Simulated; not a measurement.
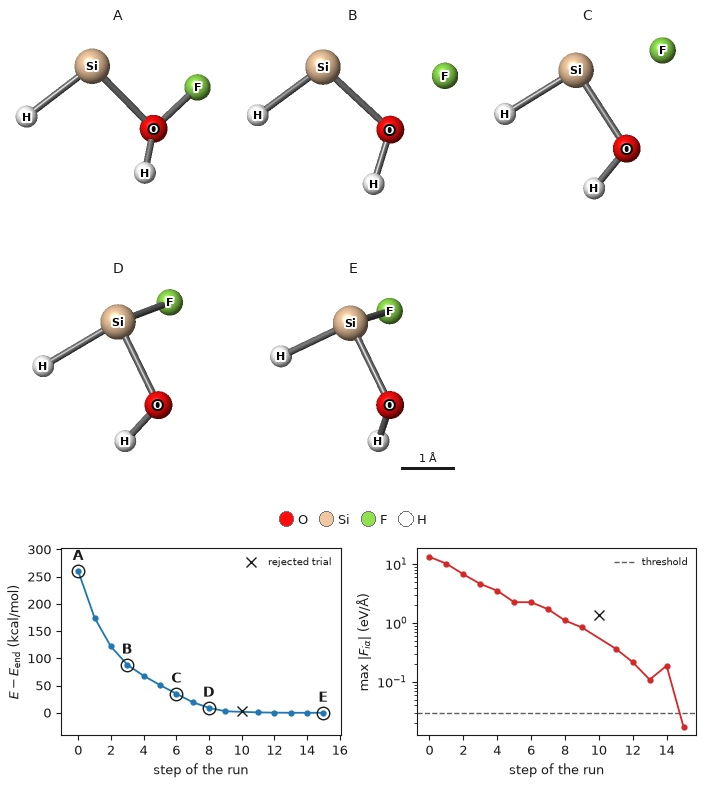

Frames of a relaxation of SiH$_{2}$OF (charge −1), marked on the history of the run. A ball-and-stick model, seen at a tilt.

Level of theory: RKS PBE-D4/def2-SVPD. (force threshold 0.03 eV/Å; at most 250 steps)

### What happens along the run?

After 14 accepted moves (15 points after the start) the energy has fallen by 260.4 kcal/mol. The largest force component goes from 13 to 0.017 eV/Å. The line search rejected the trial step at point 10 of the run, counted from 0. The largest moves after the best rigid fit, 1.11 Å, are those of O and F atoms. Largest moves by element: F 1.11 Å, O 1.11 Å, H 0.71 Å, Si 0.46 Å. Near-neighbour distances that change, for instance: F–O 1.260 → 2.708 Å, F–Si 2.265 → 1.768 Å, O–Si 1.731 → 1.789 Å, H–Si 1.577 → 1.594 Å. New bonds form, among them: F–Si (2.26 → 1.77 Å). Bonds break, among them: F–O (1.26 → 2.71 Å). Among other motions, groups turn about O–Si by about 75°. From step 0 to 3: the F atom moves most (0.57 Å), energy −172.0 kcal/mol. From step 3 to 6: the O atom moves most (0.54 Å), energy −53.2 kcal/mol. From step 6 to 8: the F atom moves most (0.38 Å), energy −25.9 kcal/mol. From step 8 to 15: an H atom moves most (0.33 Å), energy −9.22 kcal/mol.

A run of the calculation behind this (5 atoms in its input) took 20 s (wall time) on 2 threads of Intel Xeon Platinum 8259CL. Command: `dft run in.yaml --threads 2 --pin off --events-out ev --progress --plain --max-ram 4352MiB`. The host was shared with other jobs. The program was a development build.
